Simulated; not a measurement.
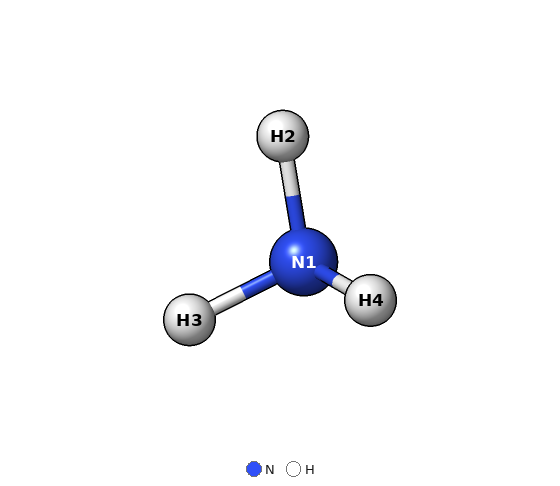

Harmonic vibrations computed with RKS PBE0-D4/def2-TZVP at a stationary point of the same level.

Question: How many imaginary frequencies does it have?

Answer: A minimum: no imaginary frequency, and the lowest mode lies at 1031 cm⁻¹.

Question: List the wavenumbers.

Answer: 6 modes: 1031, 1669, 1670, 3502, 3631, 3632 cm⁻¹.

Timing: the PBE0-D4/def2-TZVP vibrational analysis behind this (4 atoms in its input) needed 2.5 s (wall time) on 4 threads (processor not recorded). The program was a development build.
